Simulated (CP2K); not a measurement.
# The C K edge of trifluoroethanol in the gas phase

The C K edge of one free molecule of trifluoroethanol (C₂H₃F₃O), computed by linear-response time-dependent DFT in CP2K (PBE with 45 % exact exchange, aug-cc-pVDZ basis) at a relaxed geometry; the core level is corrected by the GW2X method. Each line is drawn as a Gaussian of 0.5 eV full width. Dashed lines mark the ionisation thresholds.

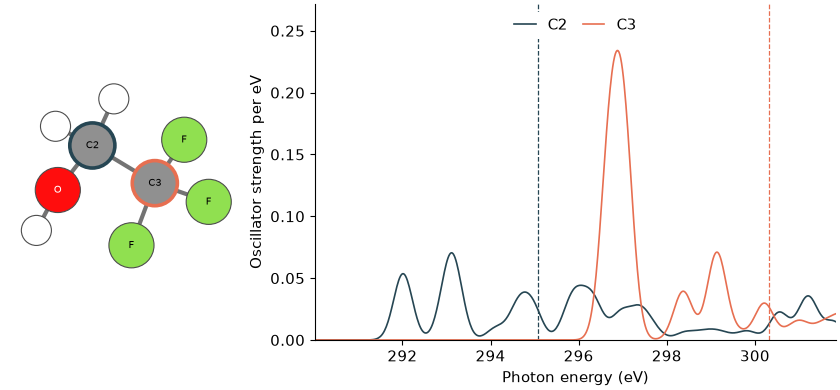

The first maxima lie at 292.0 eV for C2 (bonded to C, O and two H) and 296.9 eV for C3 (bonded to C and three F). The level of C3 is the deepest: its ionisation energy, 300.3 eV, exceeds that of C2 by 5.2 eV. Against measured spectra such C 1s lines come out up to 2.5 eV too high, by how much varies from molecule to molecule. Vibrations aren't included. Past the threshold the finite basis replaces the continuum by separate lines, which shouldn't be read one by one.

Cost of the run (CP2K, core-level spectrum, PBEh(45%), all-electron, C2H3F3O, 9 atoms, basis aug-cc-pVDZ): 20 s of wall time on 2 threads of Arm Neoverse V2, shared host.
